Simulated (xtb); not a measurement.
**Single-point calculation, with input and output: CH3BrCl2Si**

System: CH3BrCl2Si, SMILES Cl[SiH](Cl)CBr.
Method: PTB, in an applied electric field (xtb 6.7.1 later snapshot).

The geometry was optimised with GFN2-xTB.

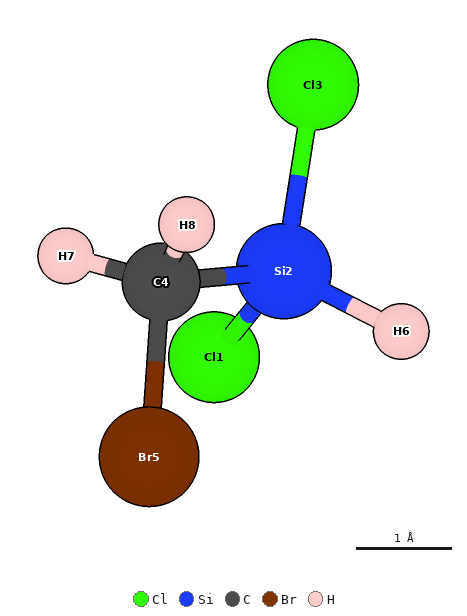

Fig. 1: The input geometry (ball-and-stick view, seen at a tilt; atoms are numbered from 1 in the order of the input).

Input (geom.xyz)
```
8
start
Cl    -1.26832100    -1.64628100     1.23491500
Si    -0.31357300     0.07745600     0.86725100
Cl     1.19710000     0.35464400     2.17474300
C      0.47341600    -0.00777600    -0.87588300
Br    -0.91604900     0.06605800    -2.24940300
H     -1.23725100     1.19981600     0.92176800
H      1.02113600    -0.93199900    -1.05210300
H      1.13574300     0.83088000    -1.07708800
```

Hardware: 1 thread of Arm Neoverse V1, 24 GiB of memory available, shared host.

Launch command:
```bash
xtb geom.xyz --ptb --scc --efield 0.0,0.0,0.01 -P 1 | tee run.log
```

The program's output
```
* xtb version 6.7.1
   ID    Z sym.   atoms
    1   17 Cl     1, 3
    2   14 Si     2
    3    6 C      4
    4   35 Br     5
    5    1 H      6-8

           -------------------------------------------------
          |                Calculation Setup                |
           -------------------------------------------------

          program call               : xtb geom.xyz --ptb --scc --efield 0.0,0.0,0.01 -P 1
          coordinate file            : geom.xyz
          omp threads                :                     1

   --------------------------------------
   --- external electric field / a.u. ---
   x =   0.0000 y =   0.0000 z =   0.0100
   --------------------------------------

           -------------------------------------------------
          |                      P T B                      |
           -------------------------------------------------

                              @@@ @

          ...................................................
          :                      SETUP                      :
          :.................................................:
          :  # atomic orbitals                  80          :
          :  # shells                           34          :
          :  # electrons                        32          :
          :  # open shells                       0          :
          :  max. iterations                     2          :
          :  Hamiltonian                       PTB          :
          :  PC potential                    false          :
          :  electronic temp.          300.0000000     K    :
          :  -> integral cutoff          0.2500000E+02      :
          :  verbosity level                     2          :
          ...................................................

          --- Calculation progress: ---
              1st iteration...
              2nd iteration...
          --- Two-step SCF done. ---

           -------------------------------------------------
          |                Property Printout                |
           -------------------------------------------------

    * Orbital Energies and Occupations

         #    Occupation            Energy/Eh            Energy/eV
      -------------------------------------------------------------
         1        2.0000           -1.0118558             -27.5340
       ...           ...                  ...                  ...
         4        2.0000           -0.8272734             -22.5113
         5        2.0000           -0.7108599             -19.3435
         6        2.0000           -0.5826750             -15.8554
         7        2.0000           -0.5518877             -15.0176
         8        2.0000           -0.5179310             -14.0936
         9        2.0000           -0.4987340             -13.5712
        10        2.0000           -0.4955885             -13.4857
        11        2.0000           -0.4509240             -12.2703
        12        2.0000           -0.4428877             -12.0516
        13        2.0000           -0.4350386             -11.8380
        14        2.0000           -0.4288310             -11.6691
        15        2.0000           -0.4152653             -11.2999
        16        2.0000           -0.3896940             -10.6041 (HOMO)
        17                          0.0105028               0.2858 (LUMO)
        18                          0.1234493               3.3592
        19                          0.1310817               3.5669
        20                          0.1370584               3.7295
        21                          0.1501794               4.0866
        22                          0.1579420               4.2978
        23                          0.1713290               4.6621
        24                          0.1964302               5.3451
        25                          0.2020420               5.4978
        26                          0.2215509               6.0287
        27                          0.2415377               6.5726
       ...                                ...                  ...
        80                        173.4235709            4719.0956
      -------------------------------------------------------------
                  HL-Gap            0.4001967 Eh           10.8899 eV
             Fermi-level            0.0000000 Eh            0.0000 eV

    * Atomic partial charges (q)     Shell populations (p)
    ------------------------------------------------------------------------------------
      #  sym   q                     1          2          3          4          5
    ------------------------------------------------------------------------------------
      1  Cl   -0.10107               1.31093    0.50773    4.07875    1.16458    0.03907
      2  Si    0.53079               0.62754    0.16005    1.59247    0.43673    0.65243
      3  Cl   -0.08719               1.31282    0.50993    4.05751    1.16725    0.03968
      4  C    -0.33188               0.59244    0.31249    2.14408    1.05358    0.22930
      5  Br    0.03599               1.37131    0.40898    3.99662    1.07700    0.11010
      6  H    -0.07771               0.77573    0.23951    0.06247
      7  H     0.01521               0.67701    0.14417    0.16361
      8  H     0.01586               0.67801    0.14210    0.16403
    ------------------------------------------------------------------------------------
      total:   0.00000

Wiberg/Mayer (AO) data.
largest (>0.10) Wiberg bond orders for each atom

 ---------------------------------------------------------------------------
     #   Z sym  total        # sym  WBO       # sym  WBO       # sym  WBO
 ---------------------------------------------------------------------------
     1  17      1.041 --     2      0.945
     2  14      3.687 --     3      0.951     1      0.945     6      0.921
                             4      0.891
     3  17      1.057 --     2      0.951
     4   6      4.029 --     5      1.075     8      1.014     7      1.012
                             2      0.891
     5  35      1.157 --     4      1.075
     6   1      1.052 --     2      0.921
     7   1      1.071 --     4      1.012
     8   1      1.069 --     4      1.014
 ---------------------------------------------------------------------------

Topologies differ in total number of bonds
Writing topology from bond orders to xtbtopo.mol

 --------------------------------------
    Molecular dipole moment (a.u.)
    X        Y        Z
 --------------------------------------
    0.4796   0.0968   0.7785
 --------------------------------------
    Total dipole moment (a.u. / Debye):
    0.9195   2.3371

 --------------------------------------
    Molecular quadrupole tensor: (a.u.)
         X         Y         Z
    X    1.5413
    Y   -4.5872    0.3950
    Z   -8.8759    1.1352   -1.9364

------------------------------------------------------------------------
------------------------------------------------------------------------
 total:
 *  cpu-time:     0 d,  0 h,  0 min,  0.013 sec
 * ratio c/w:     1.000 speedup
 SCF:
 *  cpu-time:     0 d,  0 h,  0 min,  0.012 sec
 * ratio c/w:     1.000 speedup
```

Standard error
```
normal termination of xtb
```

Summary

| quantity | value |
| --- | --- |
| outcome | converged |
| electrons treated | 32 |
| HOMO | −10.60 eV |
| LUMO | 0.29 eV |
| dipole moment | 2.34 D |
| peak memory | 0.073 GiB |
